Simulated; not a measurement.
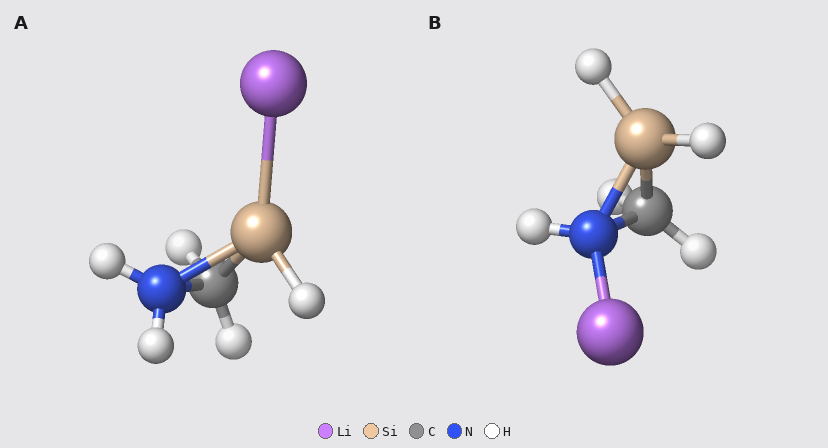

2 stationary structures of one formula. Charge +1, singlet. Geometries: PBE0-D4/def2-TZVP. Electronic energies: ωB97M-V/def2-TZVPP, without zero-point energy. No frequency run is at hand to confirm each as a minimum. Each is one conformer, not always the lowest.

Rank them by energy, lowest first.

Answer. B is lowest; A lies 40.5 kJ/mol above it.

Give E(B) − E(A) in kJ/mol at these levels too: B3LYP-D4/def2-TZVPP; r2SCAN-D4/def2-TZVPP; PBE-D4/def2-TZVPP; ωB97M-V/def2-TZVPP; RHF-CCSD(T) (frozen core)/def2-TZVPP; PBE0-D4/def2-TZVPP; PBE0-D4/def2-TZVP.

| level | E(B) − E(A) (kJ/mol) |
| --- | --- |
| B3LYP-D4/def2-TZVPP | −42.8 |
| r2SCAN-D4/def2-TZVPP | −43.9 |
| PBE-D4/def2-TZVPP | −33.2 |
| ωB97M-V/def2-TZVPP | −40.5 |
| RHF-CCSD(T) (frozen core)/def2-TZVPP | −41.1 |
| PBE0-D4/def2-TZVPP | −34.0 |
| PBE0-D4/def2-TZVP | −36.1 |

Timing: 14 timed runs behind this (inputs of 9 atoms) took 2.4 to 51 s of wall time each (median 5.1 s), on 2 threads of Arm Neoverse V2. The hosts were shared, so the times are rough. The program was a development build.
